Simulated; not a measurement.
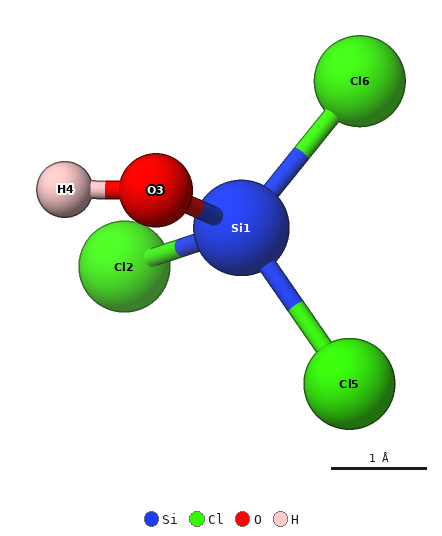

**Figure 1.** The structure as given in the input (ball-and-stick view, seen at a tilt; atoms are numbered from 1 in the order of the input).

# SiHCl₃O: molecular dynamics (part 1 of 3)

The run: molecular dynamics of SiHCl₃O. Method and program: RKS r2SCAN-D4/def2-SVP.

It belongs to a series of runs on one base structure; here: dynamics from the highest image of the converged band. Figures and captions count atoms from 1; the log counts them from 0 in places.

## Input
```yaml
crystal:
  periodic: [false, false, false]
  atoms:
    - { symbol: Si, position_ang: [-0.026486, 0.279253, 0.127903] }
    - { symbol: Cl, position_ang: [-1.673872, 0.391187, -1.093841] }
    - { symbol: O, position_ang: [0.711985, -1.167588, -0.071057] }
    - { symbol: H, position_ang: [0.319761, -1.78732, -0.69895] }
    - { symbol: Cl, position_ang: [1.27094, 1.783566, -0.337345] }
    - { symbol: Cl, position_ang: [-0.602228, 0.501103, 2.073291] }
basis:
  gaussian: { orbitals: def2-SVP }
hamiltonian:
  xc: r2scan
  dispersion: d4
md:
  timestep: 0.5
  n_steps: 200
  ensemble: nve
  temperature: 300.0
  initial_velocities: maxwell_boltzmann
  seed: 7534
```

Command:
```bash
dft run input.yaml --threads 2 --pin off --max-ram 3072MiB --backend cpu --events-out ev --progress --plain --runs-dir out
```

## Log
```
Engine: dft, x86_64-unknown-linux-gnu
Functional definition: r2SCAN
  parameter k0 = 0.174
  parameter k1 = 0.065
  parameter a1 = 4.9479
  exchange = r2scan_x(k0 = k0, k1 = k1, a1 = a1)
  correlation = r2scan_c
982 factors; their error is unknown
mean field evaluation 1: about -47490.2905 eV, gradient 5.0e1 eV
mean field evaluation 2: about -47474.2660 eV, gradient 1.0e2 eV
mean field evaluation 4: about -47494.6422 eV, gradient 3.4e0 eV
mean field evaluation 8: about -47494.6659 eV, gradient 3.8e-2 eV
mean field evaluation 16: about -47494.5962 eV, gradient 3.1e-5 eV
mean field -47494.59615409 eV, -1745.3942156692 hartree, gradient 3.1e-5 eV, S^2 0.000000; 0 other end points of the search recorded, 0 dependent functions left out
the calculation of the forces begins
reference -47494.59616050 eV, -1745.3942159047 hartree; 37, 37 occupied and 54, 54 virtual orbitals, 982 factors
md step     0: t =     0.00 fs  T =   300.0 K  F+E_penalty+E_count = -47494.65009402 eV  E_kin = 0.155112 eV  conserved = -47494.49498202 eV  (26 SCF iters)
these checks for a lower state are left out or cut short: starts, cluster_reference, orbital_swaps, neighbouring_geometries, increment
982 factors; their error is unknown
mean field -47494.59482375 eV, -1745.3941667804 hartree, gradient 9.2e-6 eV, S^2 0.000000; 0 other end points of the search recorded, 0 dependent functions left out
the calculation of the forces begins
reference -47494.59483015 eV, -1745.3941670155 hartree; 37, 37 occupied and 54, 54 virtual orbitals, 982 factors
md step     1: t =     0.50 fs  T =   297.5 K  F+E_penalty+E_count = -47494.64876519 eV  E_kin = 0.153822 eV  conserved = -47494.49494335 eV  (30 SCF iters)
[... from here on the SCF iterations and repeated set-up lines of each step are left out, up to the last step ...]
md step     2: t =     1.00 fs  T =   290.4 K  F+E_penalty+E_count = -47494.64495483 eV  E_kin = 0.150137 eV  conserved = -47494.49481823 eV  (30 SCF iters)
md step     3: t =     1.50 fs  T =   282.2 K  F+E_penalty+E_count = -47494.64060037 eV  E_kin = 0.145927 eV  conserved = -47494.49467310 eV  (30 SCF iters)
md step     4: t =     2.00 fs  T =   277.2 K  F+E_penalty+E_count = -47494.63791893 eV  E_kin = 0.143322 eV  conserved = -47494.49459737 eV  (30 SCF iters)
md step     5: t =     2.50 fs  T =   277.4 K  F+E_penalty+E_count = -47494.63806034 eV  E_kin = 0.143420 eV  conserved = -47494.49464067 eV  (30 SCF iters)
md step     6: t =     3.00 fs  T =   281.6 K  F+E_penalty+E_count = -47494.64036857 eV  E_kin = 0.145595 eV  conserved = -47494.49477379 eV  (30 SCF iters)
md step     7: t =     3.50 fs  T =   286.1 K  F+E_penalty+E_count = -47494.64281615 eV  E_kin = 0.147904 eV  conserved = -47494.49491192 eV  (30 SCF iters)
md step     8: t =     4.00 fs  T =   286.8 K  F+E_penalty+E_count = -47494.64327620 eV  E_kin = 0.148299 eV  conserved = -47494.49497691 eV  (30 SCF iters)
md step     9: t =     4.50 fs  T =   281.9 K  F+E_penalty+E_count = -47494.64071971 eV  E_kin = 0.145777 eV  conserved = -47494.49494265 eV  (30 SCF iters)
md step    10: t =     5.00 fs  T =   272.3 K  F+E_penalty+E_count = -47494.63564386 eV  E_kin = 0.140807 eV  conserved = -47494.49483716 eV  (30 SCF iters)
md step    11: t =     5.50 fs  T =   261.0 K  F+E_penalty+E_count = -47494.62966908 eV  E_kin = 0.134954 eV  conserved = -47494.49471538 eV  (30 SCF iters)
md step    12: t =     6.00 fs  T =   251.6 K  F+E_penalty+E_count = -47494.62469294 eV  E_kin = 0.130063 eV  conserved = -47494.49463028 eV  (30 SCF iters)
md step    13: t =     6.50 fs  T =   246.5 K  F+E_penalty+E_count = -47494.62205219 eV  E_kin = 0.127438 eV  conserved = -47494.49461466 eV  (29 SCF iters)
md step    14: t =     7.00 fs  T =   246.2 K  F+E_penalty+E_count = -47494.62199373 eV  E_kin = 0.127320 eV  conserved = -47494.49467387 eV  (30 SCF iters)
md step    15: t =     7.50 fs  T =   249.1 K  F+E_penalty+E_count = -47494.62358664 eV  E_kin = 0.128802 eV  conserved = -47494.49478504 eV  (30 SCF iters)
md step    16: t =     8.00 fs  T =   251.8 K  F+E_penalty+E_count = -47494.62509280 eV  E_kin = 0.130191 eV  conserved = -47494.49490143 eV  (30 SCF iters)
md step    17: t =     8.50 fs  T =   250.9 K  F+E_penalty+E_count = -47494.62471202 eV  E_kin = 0.129746 eV  conserved = -47494.49496619 eV  (27 SCF iters)
md step    18: t =     9.00 fs  T =   244.7 K  F+E_penalty+E_count = -47494.62146891 eV  E_kin = 0.126531 eV  conserved = -47494.49493763 eV  (30 SCF iters)
md step    19: t =     9.50 fs  T =   234.1 K  F+E_penalty+E_count = -47494.61583573 eV  E_kin = 0.121016 eV  conserved = -47494.49481959 eV  (30 SCF iters)
md step    20: t =    10.00 fs  T =   222.4 K  F+E_penalty+E_count = -47494.60964191 eV  E_kin = 0.114969 eV  conserved = -47494.49467339 eV  (30 SCF iters)
md step    21: t =    10.50 fs  T =   213.8 K  F+E_penalty+E_count = -47494.60512165 eV  E_kin = 0.110533 eV  conserved = -47494.49458836 eV  (30 SCF iters)
md step    22: t =    11.00 fs  T =   210.7 K  F+E_penalty+E_count = -47494.60356629 eV  E_kin = 0.108946 eV  conserved = -47494.49462026 eV  (30 SCF iters)
md step    23: t =    11.50 fs  T =   212.3 K  F+E_penalty+E_count = -47494.60449304 eV  E_kin = 0.109745 eV  conserved = -47494.49474792 eV  (30 SCF iters)
md step    24: t =    12.00 fs  T =   214.8 K  F+E_penalty+E_count = -47494.60595884 eV  E_kin = 0.111069 eV  conserved = -47494.49489026 eV  (30 SCF iters)
md step    25: t =    12.50 fs  T =   214.3 K  F+E_penalty+E_count = -47494.60577444 eV  E_kin = 0.110808 eV  conserved = -47494.49496646 eV  (30 SCF iters)
md step    26: t =    13.00 fs  T =   208.5 K  F+E_penalty+E_count = -47494.60273850 eV  E_kin = 0.107794 eV  conserved = -47494.49494460 eV  (30 SCF iters)
md step    27: t =    13.50 fs  T =   197.9 K  F+E_penalty+E_count = -47494.59715444 eV  E_kin = 0.102307 eV  conserved = -47494.49484759 eV  (30 SCF iters)
md step    28: t =    14.00 fs  T =   185.2 K  F+E_penalty+E_count = -47494.59050719 eV  E_kin = 0.095779 eV  conserved = -47494.49472812 eV  (30 SCF iters)
md step    29: t =    14.50 fs  T =   174.1 K  F+E_penalty+E_count = -47494.58465572 eV  E_kin = 0.090016 eV  conserved = -47494.49463934 eV  (30 SCF iters)
md step    30: t =    15.00 fs  T =   167.1 K  F+E_penalty+E_count = -47494.58099356 eV  E_kin = 0.086378 eV  conserved = -47494.49461601 eV  (30 SCF iters)
md step    31: t =    15.50 fs  T =   164.8 K  F+E_penalty+E_count = -47494.57988860 eV  E_kin = 0.085222 eV  conserved = -47494.49466642 eV  (30 SCF iters)
md step    32: t =    16.00 fs  T =   165.9 K  F+E_penalty+E_count = -47494.58054550 eV  E_kin = 0.085774 eV  conserved = -47494.49477190 eV  (30 SCF iters)
md step    33: t =    16.50 fs  T =   167.2 K  F+E_penalty+E_count = -47494.58131306 eV  E_kin = 0.086424 eV  conserved = -47494.49488938 eV  (30 SCF iters)
md step    34: t =    17.00 fs  T =   165.2 K  F+E_penalty+E_count = -47494.58037118 eV  E_kin = 0.085407 eV  conserved = -47494.49496373 eV  (30 SCF iters)
md step    35: t =    17.50 fs  T =   157.9 K  F+E_penalty+E_count = -47494.57659333 eV  E_kin = 0.081643 eV  conserved = -47494.49495052 eV  (28 SCF iters)
md step    36: t =    18.00 fs  T =   145.8 K  F+E_penalty+E_count = -47494.57021761 eV  E_kin = 0.075372 eV  conserved = -47494.49484539 eV  (30 SCF iters)
md step    37: t =    18.50 fs  T =   131.9 K  F+E_penalty+E_count = -47494.56288440 eV  E_kin = 0.068185 eV  conserved = -47494.49469956 eV  (30 SCF iters)
md step    38: t =    19.00 fs  T =   120.4 K  F+E_penalty+E_count = -47494.55683109 eV  E_kin = 0.062232 eV  conserved = -47494.49459891 eV  (30 SCF iters)
md step    39: t =    19.50 fs  T =   114.1 K  F+E_penalty+E_count = -47494.55359112 eV  E_kin = 0.058984 eV  conserved = -47494.49460713 eV  (30 SCF iters)
md step    40: t =    20.00 fs  T =   112.8 K  F+E_penalty+E_count = -47494.55304160 eV  E_kin = 0.058324 eV  conserved = -47494.49471743 eV  (30 SCF iters)
md step    41: t =    20.50 fs  T =   113.4 K  F+E_penalty+E_count = -47494.55350237 eV  E_kin = 0.058644 eV  conserved = -47494.49485831 eV  (30 SCF iters)
md step    42: t =    21.00 fs  T =   111.9 K  F+E_penalty+E_count = -47494.55280556 eV  E_kin = 0.057858 eV  conserved = -47494.49494717 eV  (30 SCF iters)
md step    43: t =    21.50 fs  T =   105.6 K  F+E_penalty+E_count = -47494.54955198 eV  E_kin = 0.054609 eV  conserved = -47494.49494250 eV  (30 SCF iters)
md step    44: t =    22.00 fs  T =    94.6 K  F+E_penalty+E_count = -47494.54377114 eV  E_kin = 0.048914 eV  conserved = -47494.49485738 eV  (30 SCF iters)
md step    45: t =    22.50 fs  T =    81.3 K  F+E_penalty+E_count = -47494.53675170 eV  E_kin = 0.042012 eV  conserved = -47494.49473926 eV  (30 SCF iters)
md step    46: t =    23.00 fs  T =    69.0 K  F+E_penalty+E_count = -47494.53032102 eV  E_kin = 0.035680 eV  conserved = -47494.49464120 eV  (30 SCF iters)
md step    47: t =    23.50 fs  T =    60.8 K  F+E_penalty+E_count = -47494.52601190 eV  E_kin = 0.031410 eV  conserved = -47494.49460150 eV  (30 SCF iters)
md step    48: t =    24.00 fs  T =    57.7 K  F+E_penalty+E_count = -47494.52444811 eV  E_kin = 0.029814 eV  conserved = -47494.49463432 eV  (30 SCF iters)
md step    49: t =    24.50 fs  T =    58.8 K  F+E_penalty+E_count = -47494.52511467 eV  E_kin = 0.030387 eV  conserved = -47494.49472733 eV  (30 SCF iters)
md step    50: t =    25.00 fs  T =    61.3 K  F+E_penalty+E_count = -47494.52655822 eV  E_kin = 0.031714 eV  conserved = -47494.49484392 eV  (30 SCF iters)
md step    51: t =    25.50 fs  T =    62.0 K  F+E_penalty+E_count = -47494.52697559 eV  E_kin = 0.032044 eV  conserved = -47494.49493181 eV  (30 SCF iters)
md step    52: t =    26.00 fs  T =    58.2 K  F+E_penalty+E_count = -47494.52503548 eV  E_kin = 0.030093 eV  conserved = -47494.49494288 eV  (30 SCF iters)
md step    53: t =    26.50 fs  T =    49.8 K  F+E_penalty+E_count = -47494.52061635 eV  E_kin = 0.025756 eV  conserved = -47494.49486020 eV  (30 SCF iters)
md step    54: t =    27.00 fs  T =    39.3 K  F+E_penalty+E_count = -47494.51503481 eV  E_kin = 0.020315 eV  conserved = -47494.49471996 eV  (28 SCF iters)
md step    55: t =    27.50 fs  T =    30.7 K  F+E_penalty+E_count = -47494.51046330 eV  E_kin = 0.015862 eV  conserved = -47494.49460158 eV  (30 SCF iters)
md step    56: t =    28.00 fs  T =    27.3 K  F+E_penalty+E_count = -47494.50871571 eV  E_kin = 0.014136 eV  conserved = -47494.49457924 eV  (23 SCF iters)
md step    57: t =    28.50 fs  T =    29.9 K  F+E_penalty+E_count = -47494.51013318 eV  E_kin = 0.015466 eV  conserved = -47494.49466731 eV  (23 SCF iters)
md step    58: t =    29.00 fs  T =    35.9 K  F+E_penalty+E_count = -47494.51336933 eV  E_kin = 0.018560 eV  conserved = -47494.49480911 eV  (30 SCF iters)
md step    59: t =    29.50 fs  T =    41.2 K  F+E_penalty+E_count = -47494.51623690 eV  E_kin = 0.021317 eV  conserved = -47494.49492029 eV  (30 SCF iters)
md step    60: t =    30.00 fs  T =    42.6 K  F+E_penalty+E_count = -47494.51698635 eV  E_kin = 0.022041 eV  conserved = -47494.49494523 eV  (30 SCF iters)
md step    61: t =    30.50 fs  T =    39.3 K  F+E_penalty+E_count = -47494.51517669 eV  E_kin = 0.020294 eV  conserved = -47494.49488221 eV  (30 SCF iters)
md step    62: t =    31.00 fs  T =    32.8 K  F+E_penalty+E_count = -47494.51173596 eV  E_kin = 0.016965 eV  conserved = -47494.49477112 eV  (30 SCF iters)
md step    63: t =    31.50 fs  T =    26.5 K  F+E_penalty+E_count = -47494.50836724 eV  E_kin = 0.013702 eV  conserved = -47494.49466494 eV  (30 SCF iters)
md step    64: t =    32.00 fs  T =    23.4 K  F+E_penalty+E_count = -47494.50672010 eV  E_kin = 0.012113 eV  conserved = -47494.49460740 eV  (23 SCF iters)
md step    65: t =    32.50 fs  T =    25.3 K  F+E_penalty+E_count = -47494.50769441 eV  E_kin = 0.013074 eV  conserved = -47494.49462023 eV  (23 SCF iters)
md step    66: t =    33.00 fs  T =    31.7 K  F+E_penalty+E_count = -47494.51108883 eV  E_kin = 0.016390 eV  conserved = -47494.49469919 eV  (30 SCF iters)
md step    67: t =    33.50 fs  T =    40.3 K  F+E_penalty+E_count = -47494.51567023 eV  E_kin = 0.020856 eV  conserved = -47494.49481464 eV  (30 SCF iters)
md step    68: t =    34.00 fs  T =    47.8 K  F+E_penalty+E_count = -47494.51965210 eV  E_kin = 0.024734 eV  conserved = -47494.49491774 eV  (30 SCF iters)
md step    69: t =    34.50 fs  T =    51.3 K  F+E_penalty+E_count = -47494.52146858 eV  E_kin = 0.026512 eV  conserved = -47494.49495623 eV  (30 SCF iters)
md step    70: t =    35.00 fs  T =    49.7 K  F+E_penalty+E_count = -47494.52057983 eV  E_kin = 0.025679 eV  conserved = -47494.49490074 eV  (30 SCF iters)
md step    71: t =    35.50 fs  T =    44.7 K  F+E_penalty+E_count = -47494.51789648 eV  E_kin = 0.023126 eV  conserved = -47494.49477097 eV  (30 SCF iters)
md step    72: t =    36.00 fs  T =    40.2 K  F+E_penalty+E_count = -47494.51544479 eV  E_kin = 0.020807 eV  conserved = -47494.49463748 eV  (30 SCF iters)
md step    73: t =    36.50 fs  T =    40.0 K  F+E_penalty+E_count = -47494.51527692 eV  E_kin = 0.020694 eV  conserved = -47494.49458303 eV  (23 SCF iters)
md step    74: t =    37.00 fs  T =    45.6 K  F+E_penalty+E_count = -47494.51822429 eV  E_kin = 0.023581 eV  conserved = -47494.49464356 eV  (23 SCF iters)
md step    75: t =    37.50 fs  T =    55.3 K  F+E_penalty+E_count = -47494.52336202 eV  E_kin = 0.028582 eV  conserved = -47494.49477998 eV  (28 SCF iters)
md step    76: t =    38.00 fs  T =    65.1 K  F+E_penalty+E_count = -47494.52859342 eV  E_kin = 0.033685 eV  conserved = -47494.49490841 eV  (30 SCF iters)
md step    77: t =    38.50 fs  T =    71.5 K  F+E_penalty+E_count = -47494.53191531 eV  E_kin = 0.036956 eV  conserved = -47494.49495947 eV  (30 SCF iters)
md step    78: t =    39.00 fs  T =    72.7 K  F+E_penalty+E_count = -47494.53249024 eV  E_kin = 0.037574 eV  conserved = -47494.49491582 eV  (30 SCF iters)
md step    79: t =    39.50 fs  T =    69.9 K  F+E_penalty+E_count = -47494.53094490 eV  E_kin = 0.036136 eV  conserved = -47494.49480895 eV  (30 SCF iters)
md step    80: t =    40.00 fs  T =    66.2 K  F+E_penalty+E_count = -47494.52891028 eV  E_kin = 0.034218 eV  conserved = -47494.49469248 eV  (30 SCF iters)
md step    81: t =    40.50 fs  T =    64.9 K  F+E_penalty+E_count = -47494.52819328 eV  E_kin = 0.033578 eV  conserved = -47494.49461573 eV  (29 SCF iters)
md step    82: t =    41.00 fs  T =    68.4 K  F+E_penalty+E_count = -47494.52999406 eV  E_kin = 0.035386 eV  conserved = -47494.49460796 eV  (23 SCF iters)
md step    83: t =    41.50 fs  T =    76.9 K  F+E_penalty+E_count = -47494.53443418 eV  E_kin = 0.039762 eV  conserved = -47494.49467208 eV  (30 SCF iters)
md step    84: t =    42.00 fs  T =    88.4 K  F+E_penalty+E_count = -47494.54050996 eV  E_kin = 0.045726 eV  conserved = -47494.49478394 eV  (30 SCF iters)
md step    85: t =    42.50 fs  T =    99.8 K  F+E_penalty+E_count = -47494.54648373 eV  E_kin = 0.051587 eV  conserved = -47494.49489692 eV  (30 SCF iters)
md step    86: t =    43.00 fs  T =   107.7 K  F+E_penalty+E_count = -47494.55062671 eV  E_kin = 0.055671 eV  conserved = -47494.49495556 eV  (30 SCF iters)
md step    87: t =    43.50 fs  T =   110.6 K  F+E_penalty+E_count = -47494.55208009 eV  E_kin = 0.057159 eV  conserved = -47494.49492106 eV  (30 SCF iters)
md step    88: t =    44.00 fs  T =   109.5 K  F+E_penalty+E_count = -47494.55143023 eV  E_kin = 0.056630 eV  conserved = -47494.49480055 eV  (30 SCF iters)
md step    89: t =    44.50 fs  T =   108.1 K  F+E_penalty+E_count = -47494.55056363 eV  E_kin = 0.055906 eV  conserved = -47494.49465734 eV  (30 SCF iters)
md step    90: t =    45.00 fs  T =   110.4 K  F+E_penalty+E_count = -47494.55168223 eV  E_kin = 0.057103 eV  conserved = -47494.49457952 eV  (30 SCF iters)
```

The r2SCAN-D4/def2-SVP dynamics run behind this (6 atoms in its input) took 6.3 min (wall time) on 2 threads of Intel Xeon Platinum 8488C (Sapphire Rapids), with a peak memory of 0.18 GiB. The host was shared, and the program was a development build.
